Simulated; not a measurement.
Molecular dynamics, with input and output: SiPH$_{7}$ (part 1 of 4)

System: SiPH$_{7}$.
Method: RKS B3LYP/def2-SVP.

It belongs to a series of runs on one base structure; here: dynamics from the highest image of the converged band. Figures and captions count atoms from 1; the log counts them from 0 in places.

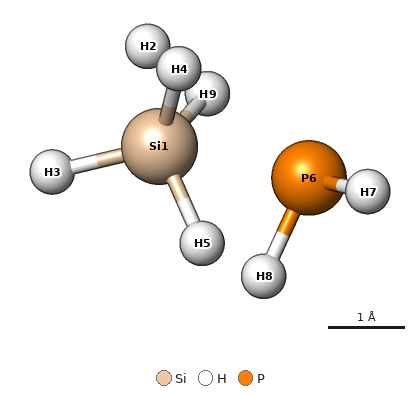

The starting structure (ball-and-stick view, seen at a tilt; atoms are numbered from 1 in the order of the input). Bond lengths as drawn: H–P 1.43 Å and H–Si 1.49 to 1.71 Å.

### Results in brief

| quantity | value |
| --- | --- |
| outcome | finished |
| mean temperature over the second half | 3115 K |
| trajectory | 200 steps, 100 fs |
| ensemble | nve |
| temperature in the input | 100.0 K |
| time step | 0.5 fs |
| potential energy (last step) | −17275.3290 eV |
| mean-field energy (last step) | −17275.3290 eV |
| largest force (length of the vector) (last step) | 1.728 eV/Å |
| hardware | 1 thread of Arm Neoverse V2, 24 GiB of memory available, shared host |
| wall time | 4.9 min |
| peak memory | 0.12 GiB |

### Notes

So short a trajectory is not equilibrated.

### The input
```yaml
crystal:
  periodic: [false, false, false]
  atoms:
    - { symbol: Si, position_ang: [-0.220087, -0.090271, 0.016659] }
    - { symbol: H, position_ang: [0.065197, 1.03421, 1.289699] }
    - { symbol: H, position_ang: [1.027477, -0.775708, 0.460829] }
    - { symbol: H, position_ang: [-0.104847, 1.068821, -0.914472] }
    - { symbol: H, position_ang: [-0.960446, -1.13705, -0.777983] }
    - { symbol: P, position_ang: [-2.478146, -0.243695, 1.676333] }
    - { symbol: H, position_ang: [-3.10531, -0.115807, 0.40037] }
    - { symbol: H, position_ang: [-2.173163, -1.630163, 1.528497] }
    - { symbol: H, position_ang: [-0.875077, 0.577565, 1.453368] }
basis:
  gaussian: { orbitals: def2-SVP }
hamiltonian:
  xc: b3lyp
md:
  timestep: 0.5
  n_steps: 200
  ensemble: nve
  temperature: 100.0
  initial_velocities: maxwell_boltzmann
  seed: 5254
```

Launched with:
```bash
dft run input.yaml --threads 1 --pin off --max-ram 2048MiB --backend cpu --events-out ev --progress --plain --runs-dir out
```

### What the program printed
```
Engine: dft, aarch64-unknown-linux-gnu
Functional definition: B3LYP
  parameter a0 = 0.2
  parameter ax = 0.72
  parameter ac = 0.81
  exchange = (1 - a0 - ax)*slater_x + ax*b88_x + a0*exact_x
  correlation = (1 - ac)*vwn_rpa_c + ac*lyp_c
737 factors; integrals over basis functions are off by at most 3.1e-4 eV
mean field evaluation 1: about -17271.9956 eV, gradient 1.1e1 eV
mean field evaluation 2: about -17272.3603 eV, gradient 5.4e0 eV
mean field evaluation 4: about -17272.4527 eV, gradient 6.3e-1 eV
mean field evaluation 8: about -17272.4525 eV, gradient 4.0e-3 eV
mean field -17272.45246337 eV, -634.7509203402 hartree, gradient 2.9e-5 eV, S^2 0.000000; 0 other end points of the search recorded, 0 dependent functions left out
the calculation of the forces begins
reference -17272.45270505 eV, -634.7509292215 hartree; 18, 18 occupied and 53, 53 virtual orbitals, 737 factors
md step     0: t =     0.00 fs  T =   100.0 K  F+E_penalty+E_count = -17272.45246337 eV  E_kin = 0.090482 eV  conserved = -17272.36198137 eV  (22 SCF iters)
these checks for a lower state are left out or cut short: starts, cluster_reference, orbital_swaps, neighbouring_geometries, increment
737 factors; integrals over basis functions are off by at most 3.1e-4 eV
mean field evaluation 16: about -17272.4519 eV, gradient 4.1e-4 eV
mean field -17272.45185154 eV, -634.7508978559 hartree, gradient 1.0e-5 eV, S^2 0.000000; 0 other end points of the search recorded, 0 dependent functions left out
the calculation of the forces begins
reference -17272.45209316 eV, -634.7509067350 hartree; 18, 18 occupied and 53, 53 virtual orbitals, 737 factors
md step     1: t =     0.50 fs  T =    99.3 K  F+E_penalty+E_count = -17272.45185154 eV  E_kin = 0.089874 eV  conserved = -17272.36197798 eV  (20 SCF iters)
[... from here on the SCF iterations and repeated set-up lines of each step are left out, up to the last step ...]
md step     2: t =     1.00 fs  T =    97.4 K  F+E_penalty+E_count = -17272.45009861 eV  E_kin = 0.088128 eV  conserved = -17272.36197012 eV  (21 SCF iters)
md step     3: t =     1.50 fs  T =    94.3 K  F+E_penalty+E_count = -17272.44732768 eV  E_kin = 0.085370 eV  conserved = -17272.36195800 eV  (21 SCF iters)
md step     4: t =     2.00 fs  T =    90.4 K  F+E_penalty+E_count = -17272.44372778 eV  E_kin = 0.081785 eV  conserved = -17272.36194323 eV  (20 SCF iters)
md step     5: t =     2.50 fs  T =    85.8 K  F+E_penalty+E_count = -17272.43953274 eV  E_kin = 0.077606 eV  conserved = -17272.36192706 eV  (22 SCF iters)
md step     6: t =     3.00 fs  T =    80.8 K  F+E_penalty+E_count = -17272.43499942 eV  E_kin = 0.073089 eV  conserved = -17272.36191086 eV  (22 SCF iters)
md step     7: t =     3.50 fs  T =    75.7 K  F+E_penalty+E_count = -17272.43038546 eV  E_kin = 0.068490 eV  conserved = -17272.36189579 eV  (21 SCF iters)
md step     8: t =     4.00 fs  T =    70.8 K  F+E_penalty+E_count = -17272.42593065 eV  E_kin = 0.064048 eV  conserved = -17272.36188275 eV  (22 SCF iters)
md step     9: t =     4.50 fs  T =    66.3 K  F+E_penalty+E_count = -17272.42184377 eV  E_kin = 0.059972 eV  conserved = -17272.36187203 eV  (22 SCF iters)
md step    10: t =     5.00 fs  T =    62.4 K  F+E_penalty+E_count = -17272.41829722 eV  E_kin = 0.056434 eV  conserved = -17272.36186350 eV  (22 SCF iters)
md step    11: t =     5.50 fs  T =    59.2 K  F+E_penalty+E_count = -17272.41542902 eV  E_kin = 0.053572 eV  conserved = -17272.36185659 eV  (22 SCF iters)
md step    12: t =     6.00 fs  T =    56.9 K  F+E_penalty+E_count = -17272.41335176 eV  E_kin = 0.051501 eV  conserved = -17272.36185040 eV  (22 SCF iters)
md step    13: t =     6.50 fs  T =    55.6 K  F+E_penalty+E_count = -17272.41216718 eV  E_kin = 0.050323 eV  conserved = -17272.36184431 eV  (22 SCF iters)
md step    14: t =     7.00 fs  T =    55.4 K  F+E_penalty+E_count = -17272.41198143 eV  E_kin = 0.050145 eV  conserved = -17272.36183625 eV  (22 SCF iters)
md step    15: t =     7.50 fs  T =    56.5 K  F+E_penalty+E_count = -17272.41292573 eV  E_kin = 0.051100 eV  conserved = -17272.36182565 eV  (22 SCF iters)
md step    16: t =     8.00 fs  T =    59.0 K  F+E_penalty+E_count = -17272.41517124 eV  E_kin = 0.053360 eV  conserved = -17272.36181160 eV  (22 SCF iters)
md step    17: t =     8.50 fs  T =    63.2 K  F+E_penalty+E_count = -17272.41894434 eV  E_kin = 0.057151 eV  conserved = -17272.36179347 eV  (21 SCF iters)
md step    18: t =     9.00 fs  T =    69.4 K  F+E_penalty+E_count = -17272.42453880 eV  E_kin = 0.062768 eV  conserved = -17272.36177047 eV  (23 SCF iters)
md step    19: t =     9.50 fs  T =    78.0 K  F+E_penalty+E_count = -17272.43232773 eV  E_kin = 0.070586 eV  conserved = -17272.36174203 eV  (23 SCF iters)
md step    20: t =    10.00 fs  T =    89.6 K  F+E_penalty+E_count = -17272.44277498 eV  E_kin = 0.081067 eV  conserved = -17272.36170762 eV  (23 SCF iters)
md step    21: t =    10.50 fs  T =   104.8 K  F+E_penalty+E_count = -17272.45644751 eV  E_kin = 0.094781 eV  conserved = -17272.36166699 eV  (23 SCF iters)
md step    22: t =    11.00 fs  T =   124.2 K  F+E_penalty+E_count = -17272.47402593 eV  E_kin = 0.112406 eV  conserved = -17272.36162014 eV  (23 SCF iters)
md step    23: t =    11.50 fs  T =   148.9 K  F+E_penalty+E_count = -17272.49630895 eV  E_kin = 0.134740 eV  conserved = -17272.36156924 eV  (23 SCF iters)
md step    24: t =    12.00 fs  T =   179.8 K  F+E_penalty+E_count = -17272.52419470 eV  E_kin = 0.162676 eV  conserved = -17272.36151894 eV  (23 SCF iters)
md step    25: t =    12.50 fs  T =   217.9 K  F+E_penalty+E_count = -17272.55862070 eV  E_kin = 0.197141 eV  conserved = -17272.36147965 eV  (22 SCF iters)
md step    26: t =    13.00 fs  T =   264.1 K  F+E_penalty+E_count = -17272.60042666 eV  E_kin = 0.238957 eV  conserved = -17272.36146928 eV  (22 SCF iters)
md step    27: t =    13.50 fs  T =   318.9 K  F+E_penalty+E_count = -17272.65010596 eV  E_kin = 0.288590 eV  conserved = -17272.36151596 eV  (22 SCF iters)
md step    28: t =    14.00 fs  T =   382.1 K  F+E_penalty+E_count = -17272.70741318 eV  E_kin = 0.345756 eV  conserved = -17272.36165707 eV  (22 SCF iters)
md step    29: t =    14.50 fs  T =   451.9 K  F+E_penalty+E_count = -17272.77083604 eV  E_kin = 0.408899 eV  conserved = -17272.36193663 eV  (22 SCF iters)
md step    30: t =    15.00 fs  T =   524.5 K  F+E_penalty+E_count = -17272.83700115 eV  E_kin = 0.474614 eV  conserved = -17272.36238757 eV  (21 SCF iters)
md step    31: t =    15.50 fs  T =   593.7 K  F+E_penalty+E_count = -17272.90024439 eV  E_kin = 0.537236 eV  conserved = -17272.36300832 eV  (21 SCF iters)
md step    32: t =    16.00 fs  T =   651.0 K  F+E_penalty+E_count = -17272.95273833 eV  E_kin = 0.589017 eV  conserved = -17272.36372164 eV  (21 SCF iters)
md step    33: t =    16.50 fs  T =   686.8 K  F+E_penalty+E_count = -17272.98574831 eV  E_kin = 0.621407 eV  conserved = -17272.36434117 eV  (21 SCF iters)
md step    34: t =    17.00 fs  T =   694.0 K  F+E_penalty+E_count = -17272.99248617 eV  E_kin = 0.627912 eV  conserved = -17272.36457387 eV  (21 SCF iters)
md step    35: t =    17.50 fs  T =   672.2 K  F+E_penalty+E_count = -17272.97238382 eV  E_kin = 0.608258 eV  conserved = -17272.36412622 eV  (21 SCF iters)
md step    36: t =    18.00 fs  T =   632.4 K  F+E_penalty+E_count = -17272.93510726 eV  E_kin = 0.572175 eV  conserved = -17272.36293222 eV  (21 SCF iters)
md step    37: t =    18.50 fs  T =   596.4 K  F+E_penalty+E_count = -17272.90100285 eV  E_kin = 0.539634 eV  conserved = -17272.36136887 eV  (21 SCF iters)
md step    38: t =    19.00 fs  T =   591.1 K  F+E_penalty+E_count = -17272.89504588 eV  E_kin = 0.534851 eV  conserved = -17272.36019531 eV  (20 SCF iters)
md step    39: t =    19.50 fs  T =   636.0 K  F+E_penalty+E_count = -17272.93553337 eV  E_kin = 0.575457 eV  conserved = -17272.36007674 eV  (20 SCF iters)
md step    40: t =    20.00 fs  T =   733.1 K  F+E_penalty+E_count = -17273.02441866 eV  E_kin = 0.663355 eV  conserved = -17272.36106343 eV  (21 SCF iters)
md step    41: t =    20.50 fs  T =   866.5 K  F+E_penalty+E_count = -17273.14657048 eV  E_kin = 0.783994 eV  conserved = -17272.36257660 eV  (22 SCF iters)
md step    42: t =    21.00 fs  T =  1010.4 K  F+E_penalty+E_count = -17273.27817558 eV  E_kin = 0.914273 eV  conserved = -17272.36390233 eV  (23 SCF iters)
md step    43: t =    21.50 fs  T =  1141.4 K  F+E_penalty+E_count = -17273.39744364 eV  E_kin = 1.032802 eV  conserved = -17272.36464134 eV  (21 SCF iters)
md step    44: t =    22.00 fs  T =  1244.7 K  F+E_penalty+E_count = -17273.49104270 eV  E_kin = 1.126263 eV  conserved = -17272.36477951 eV  (21 SCF iters)
md step    45: t =    22.50 fs  T =  1315.6 K  F+E_penalty+E_count = -17273.55488078 eV  E_kin = 1.190377 eV  conserved = -17272.36450393 eV  (21 SCF iters)
md step    46: t =    23.00 fs  T =  1356.7 K  F+E_penalty+E_count = -17273.59162776 eV  E_kin = 1.227604 eV  conserved = -17272.36402332 eV  (22 SCF iters)
md step    47: t =    23.50 fs  T =  1375.0 K  F+E_penalty+E_count = -17273.60764452 eV  E_kin = 1.244160 eV  conserved = -17272.36348420 eV  (22 SCF iters)
md step    48: t =    24.00 fs  T =  1378.9 K  F+E_penalty+E_count = -17273.61066412 eV  E_kin = 1.247696 eV  conserved = -17272.36296785 eV  (22 SCF iters)
md step    49: t =    24.50 fs  T =  1377.0 K  F+E_penalty+E_count = -17273.60840963 eV  E_kin = 1.245898 eV  conserved = -17272.36251129 eV  (22 SCF iters)
md step    50: t =    25.00 fs  T =  1376.8 K  F+E_penalty+E_count = -17273.60788718 eV  E_kin = 1.245757 eV  conserved = -17272.36212973 eV  (22 SCF iters)
md step    51: t =    25.50 fs  T =  1385.0 K  F+E_penalty+E_count = -17273.61504084 eV  E_kin = 1.253208 eV  conserved = -17272.36183274 eV  (22 SCF iters)
md step    52: t =    26.00 fs  T =  1406.8 K  F+E_penalty+E_count = -17273.63453816 eV  E_kin = 1.272907 eV  conserved = -17272.36163113 eV  (21 SCF iters)
md step    53: t =    26.50 fs  T =  1445.6 K  F+E_penalty+E_count = -17273.66955623 eV  E_kin = 1.308015 eV  conserved = -17272.36154102 eV  (21 SCF iters)
md step    54: t =    27.00 fs  T =  1503.0 K  F+E_penalty+E_count = -17273.72150843 eV  E_kin = 1.359923 eV  conserved = -17272.36158545 eV  (21 SCF iters)
md step    55: t =    27.50 fs  T =  1578.1 K  F+E_penalty+E_count = -17273.78970985 eV  E_kin = 1.427923 eV  conserved = -17272.36178699 eV  (21 SCF iters)
md step    56: t =    28.00 fs  T =  1667.6 K  F+E_penalty+E_count = -17273.87106185 eV  E_kin = 1.508903 eV  conserved = -17272.36215901 eV  (21 SCF iters)
md step    57: t =    28.50 fs  T =  1765.2 K  F+E_penalty+E_count = -17273.95990420 eV  E_kin = 1.597215 eV  conserved = -17272.36268876 eV  (21 SCF iters)
md step    58: t =    29.00 fs  T =  1862.2 K  F+E_penalty+E_count = -17274.04828702 eV  E_kin = 1.684969 eV  conserved = -17272.36331761 eV  (21 SCF iters)
md step    59: t =    29.50 fs  T =  1948.5 K  F+E_penalty+E_count = -17274.12697190 eV  E_kin = 1.763053 eV  conserved = -17272.36391896 eV  (21 SCF iters)
md step    60: t =    30.00 fs  T =  2014.9 K  F+E_penalty+E_count = -17274.18743338 eV  E_kin = 1.823134 eV  conserved = -17272.36429896 eV  (21 SCF iters)
md step    61: t =    30.50 fs  T =  2056.2 K  F+E_penalty+E_count = -17274.22478336 eV  E_kin = 1.860534 eV  conserved = -17272.36424950 eV  (21 SCF iters)
md step    62: t =    31.00 fs  T =  2074.5 K  F+E_penalty+E_count = -17274.24075545 eV  E_kin = 1.877081 eV  conserved = -17272.36367407 eV  (21 SCF iters)
md step    63: t =    31.50 fs  T =  2080.2 K  F+E_penalty+E_count = -17274.24489941 eV  E_kin = 1.882171 eV  conserved = -17272.36272846 eV  (20 SCF iters)
md step    64: t =    32.00 fs  T =  2089.0 K  F+E_penalty+E_count = -17274.25199531 eV  E_kin = 1.890146 eV  conserved = -17272.36184896 eV  (21 SCF iters)
md step    65: t =    32.50 fs  T =  2115.4 K  F+E_penalty+E_count = -17274.27554204 eV  E_kin = 1.914018 eV  conserved = -17272.36152383 eV  (21 SCF iters)
md step    66: t =    33.00 fs  T =  2164.8 K  F+E_penalty+E_count = -17274.32070977 eV  E_kin = 1.958787 eV  conserved = -17272.36192307 eV  (20 SCF iters)
md step    67: t =    33.50 fs  T =  2231.5 K  F+E_penalty+E_count = -17274.38189131 eV  E_kin = 2.019139 eV  conserved = -17272.36275232 eV  (21 SCF iters)
md step    68: t =    34.00 fs  T =  2302.5 K  F+E_penalty+E_count = -17274.44686955 eV  E_kin = 2.083374 eV  conserved = -17272.36349601 eV  (21 SCF iters)
md step    69: t =    34.50 fs  T =  2365.6 K  F+E_penalty+E_count = -17274.50422837 eV  E_kin = 2.140425 eV  conserved = -17272.36380381 eV  (21 SCF iters)
md step    70: t =    35.00 fs  T =  2414.8 K  F+E_penalty+E_count = -17274.54858561 eV  E_kin = 2.184920 eV  conserved = -17272.36366603 eV  (21 SCF iters)
md step    71: t =    35.50 fs  T =  2451.0 K  F+E_penalty+E_count = -17274.58101911 eV  E_kin = 2.217711 eV  conserved = -17272.36330828 eV  (21 SCF iters)
md step    72: t =    36.00 fs  T =  2479.0 K  F+E_penalty+E_count = -17274.60600437 eV  E_kin = 2.243025 eV  conserved = -17272.36297922 eV  (21 SCF iters)
md step    73: t =    36.50 fs  T =  2503.3 K  F+E_penalty+E_count = -17274.62784452 eV  E_kin = 2.265038 eV  conserved = -17272.36280649 eV  (21 SCF iters)
md step    74: t =    37.00 fs  T =  2526.4 K  F+E_penalty+E_count = -17274.64872700 eV  E_kin = 2.285947 eV  conserved = -17272.36277968 eV  (21 SCF iters)
md step    75: t =    37.50 fs  T =  2548.5 K  F+E_penalty+E_count = -17274.66878100 eV  E_kin = 2.305970 eV  conserved = -17272.36281123 eV  (21 SCF iters)
md step    76: t =    38.00 fs  T =  2569.0 K  F+E_penalty+E_count = -17274.68730132 eV  E_kin = 2.324489 eV  conserved = -17272.36281254 eV  (21 SCF iters)
md step    77: t =    38.50 fs  T =  2587.6 K  F+E_penalty+E_count = -17274.70404459 eV  E_kin = 2.341307 eV  conserved = -17272.36273745 eV  (22 SCF iters)
md step    78: t =    39.00 fs  T =  2605.3 K  F+E_penalty+E_count = -17274.71993029 eV  E_kin = 2.357342 eV  conserved = -17272.36258821 eV  (22 SCF iters)
md step    79: t =    39.50 fs  T =  2624.4 K  F+E_penalty+E_count = -17274.73702937 eV  E_kin = 2.374629 eV  conserved = -17272.36240021 eV  (22 SCF iters)
md step    80: t =    40.00 fs  T =  2647.9 K  F+E_penalty+E_count = -17274.75805180 eV  E_kin = 2.395833 eV  conserved = -17272.36221843 eV  (21 SCF iters)
md step    81: t =    40.50 fs  T =  2678.5 K  F+E_penalty+E_count = -17274.78563497 eV  E_kin = 2.423544 eV  conserved = -17272.36209110 eV  (21 SCF iters)
md step    82: t =    41.00 fs  T =  2718.3 K  F+E_penalty+E_count = -17274.82161567 eV  E_kin = 2.459559 eV  conserved = -17272.36205669 eV  (21 SCF iters)
md step    83: t =    41.50 fs  T =  2767.7 K  F+E_penalty+E_count = -17274.86641760 eV  E_kin = 2.504270 eV  conserved = -17272.36214805 eV  (21 SCF iters)
md step    84: t =    42.00 fs  T =  2825.1 K  F+E_penalty+E_count = -17274.91857542 eV  E_kin = 2.556193 eV  conserved = -17272.36238203 eV  (21 SCF iters)
md step    85: t =    42.50 fs  T =  2886.5 K  F+E_penalty+E_count = -17274.97448115 eV  E_kin = 2.611721 eV  conserved = -17272.36276048 eV  (21 SCF iters)
md step    86: t =    43.00 fs  T =  2945.5 K  F+E_penalty+E_count = -17275.02844054 eV  E_kin = 2.665190 eV  conserved = -17272.36325094 eV  (21 SCF iters)
md step    87: t =    43.50 fs  T =  2994.5 K  F+E_penalty+E_count = -17275.07327146 eV  E_kin = 2.709502 eV  conserved = -17272.36376974 eV  (21 SCF iters)
md step    88: t =    44.00 fs  T =  3025.5 K  F+E_penalty+E_count = -17275.10168612 eV  E_kin = 2.737518 eV  conserved = -17272.36416769 eV  (20 SCF iters)
md step    89: t =    44.50 fs  T =  3033.0 K  F+E_penalty+E_count = -17275.10859836 eV  E_kin = 2.744347 eV  conserved = -17272.36425107 eV  (20 SCF iters)
md step    90: t =    45.00 fs  T =  3017.3 K  F+E_penalty+E_count = -17275.09400859 eV  E_kin = 2.730156 eV  conserved = -17272.36385255 eV  (21 SCF iters)
md step    91: t =    45.50 fs  T =  2986.5 K  F+E_penalty+E_count = -17275.06524629 eV  E_kin = 2.702264 eV  conserved = -17272.36298271 eV  (21 SCF iters)
md step    92: t =    46.00 fs  T =  2955.8 K  F+E_penalty+E_count = -17275.03644787 eV  E_kin = 2.674502 eV  conserved = -17272.36194584 eV  (21 SCF iters)
md step    93: t =    46.50 fs  T =  2942.6 K  F+E_penalty+E_count = -17275.02375028 eV  E_kin = 2.662485 eV  conserved = -17272.36126553 eV  (21 SCF iters)
md step    94: t =    47.00 fs  T =  2957.7 K  F+E_penalty+E_count = -17275.03751491 eV  E_kin = 2.676156 eV  conserved = -17272.36135905 eV  (21 SCF iters)
md step    95: t =    47.50 fs  T =  2999.6 K  F+E_penalty+E_count = -17275.07628582 eV  E_kin = 2.714083 eV  conserved = -17272.36220303 eV  (21 SCF iters)
md step    96: t =    48.00 fs  T =  3054.5 K  F+E_penalty+E_count = -17275.12714219 eV  E_kin = 2.763808 eV  conserved = -17272.36333462 eV  (21 SCF iters)
md step    97: t =    48.50 fs  T =  3103.7 K  F+E_penalty+E_count = -17275.17244200 eV  E_kin = 2.808253 eV  conserved = -17272.36418944 eV  (21 SCF iters)
md step    98: t =    49.00 fs  T =  3131.8 K  F+E_penalty+E_count = -17275.19819412 eV  E_kin = 2.833745 eV  conserved = -17272.36444925 eV  (21 SCF iters)
md step    99: t =    49.50 fs  T =  3133.1 K  F+E_penalty+E_count = -17275.19904587 eV  E_kin = 2.834909 eV  conserved = -17272.36413651 eV  (21 SCF iters)
md step   100: t =    50.00 fs  T =  3110.9 K  F+E_penalty+E_count = -17275.17830081 eV  E_kin = 2.814806 eV  conserved = -17272.36349462 eV  (21 SCF iters)
md step   101: t =    50.50 fs  T =  3074.3 K  F+E_penalty+E_count = -17275.14453088 eV  E_kin = 2.781718 eV  conserved = -17272.36281305 eV  (21 SCF iters)
md step   102: t =    51.00 fs  T =  3033.8 K  F+E_penalty+E_count = -17275.10731440 eV  E_kin = 2.745011 eV  conserved = -17272.36230333 eV  (21 SCF iters)
```
